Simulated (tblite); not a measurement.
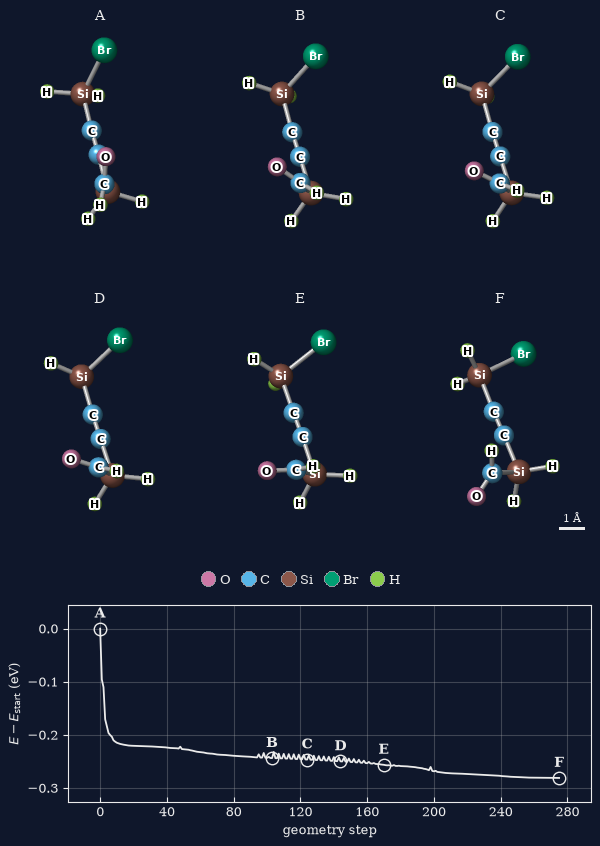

Frames of a relaxation of C3H5BrOSi2, marked on the history of the run. Style: ball-and-stick. Shown from a free direction.

Method: GFN2-xTB geometry optimisation, gas phase in tblite. 

Describe the path.

The energy falls by 0.281 eV in 275 geometry steps. The O atom moves most after the best rigid fit: 2.64 Å. Largest moves by element: O 2.64 Å, Br 2.18 Å, H 1.75 Å, C 0.59 Å, Si 0.47 Å. Among the contacts that change: C–Si 1.831 → 1.924 Å, Br–Si 2.278 → 2.229 Å, H–Si 1.487 → 1.455 Å, C–H 1.085 → 1.113 Å. Among the angles between lasting bonds that change: H–Si–H 105.1° → 114.9°, C–Si–C 110.8° → 103.7°, C–Si–H 106.3° → 111.2°. Among other motions, groups turn about C–Si by about 150°. The run took 3.6 s on 1 thread of Arm Neoverse N1, with other jobs on the host. From step 0 to 103: the O atom moves most (1.26 Å), energy −0.244 eV. From step 103 to 124: the O atom moves most (0.20 Å), energy −0.003 eV. From step 124 to 144: the O atom moves most (0.23 Å), energy −0.003 eV. From step 144 to 170: the Br atom moves most (0.52 Å), energy −0.007 eV. From step 170 to 275: an H atom moves most (1.15 Å), energy −0.025 eV.

| step | E − E(0), eV |
| --- | --- |
| 0 | 0.0000 |
| 1 | -0.0958 |
| 2 | -0.1102 |
| 3 | -0.1707 |
| 4 | -0.1831 |
| 5 | -0.1963 |
| 6 | -0.2003 |
| 7 | -0.2034 |
| 8 | -0.2102 |
| 9 | -0.2127 |
| 10 | -0.2148 |
| 24 | -0.2211 |
| 38 | -0.2231 |
| 52 | -0.2278 |
| 66 | -0.2351 |
| 80 | -0.2393 |
| 94 | -0.2424 |
| 108 | -0.2441 |
| 122 | -0.2377 |
| 136 | -0.2484 |
| 149 | -0.2445 |
| 163 | -0.2540 |
| 177 | -0.2583 |
| 191 | -0.2619 |
| 205 | -0.2707 |
| 219 | -0.2734 |
| 233 | -0.2757 |
| 247 | -0.2789 |
| 261 | -0.2805 |
| 275 | -0.2810 |
